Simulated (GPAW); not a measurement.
# Eigenchannels: C chain with one Mg atom in line

The transmission of a C chain with one Mg atom in line is taken apart here into eigenchannels, independent ways through the junction (PBE in GPAW, DZP basis). They are numbered by size at each energy, so that one number can stand for different waves at different energies. The atoms stand where they were built, without relaxation. Both spins are treated alike.

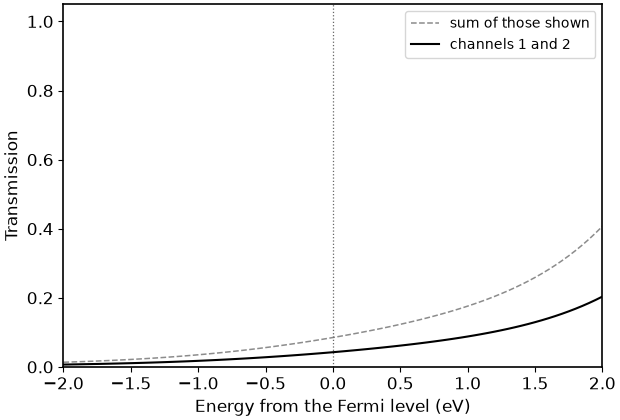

At the Fermi level channel 1, channel 2 and channel 3 pass 0.04, 0.04 and 0.00 of an electron wave for each spin. In this window channel 2 passes more than a tenth only from 1.20 eV on. The leads are straight, evenly spaced chains, which a free chain of such atoms needn't be.

Unless a measurement is named, the values are calculated.

Run time: 39 s on 2 threads of Intel Xeon Platinum 8175M at 2.50GHz (Skylake/Cascade Lake), shared host (GPAW, transmission, PBE, LCAO, MgC12, 13 atoms, k-mesh 1×1×4, basis dzp, transverse mesh 1×1).
